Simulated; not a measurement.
# How the atoms sit in PbF₂

PbF₂ in the tetragonal space group P4₂/mnm, a = 5.596 Å and c = 3.888 Å. Cell and atoms were relaxed with PBEsol.

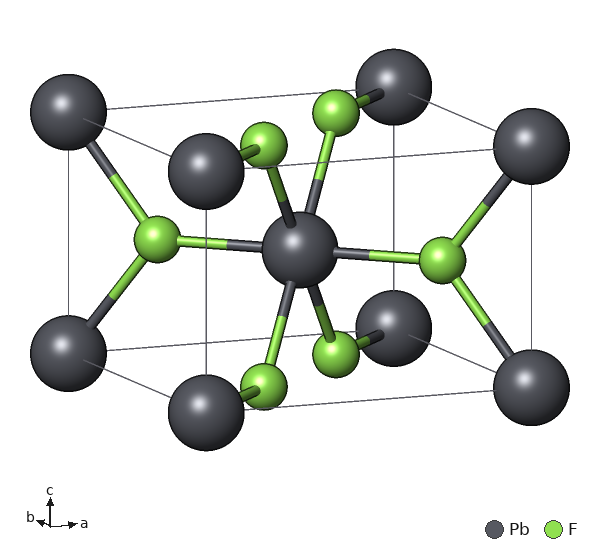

An atom on a face belongs half to this cell, one on an edge a quarter and one at a corner an eighth, since the neighbouring cells share it. That gives:

| element | place | drawn | share of each | atoms |
| --- | --- | --- | --- | --- |
| Pb | at a corner | 8 | 1/8 | 1 |
| Pb | inside | 1 | 1 | 1 |
| F | on a face | 4 | 1/2 | 2 |
| F | inside | 2 | 1 | 2 |

So the cell holds 2 Pb and 4 F, which is two formula units of PbF₂.

Its volume is 121.74 Å³ and the atoms in it weigh 490.39 u, so the density is 490.39 × 1.6605 / 121.74 = 6.69 g/cm³.

The structure was constructed for the calculation and doesn't come from an experiment.

Cost of the run (cell relaxation, PBEsol, PbF2, 6 atoms, k-mesh 4×4×6, cutoff 420 eV): 3.5 s of wall time on 8 threads of Arm Neoverse V2, shared host.
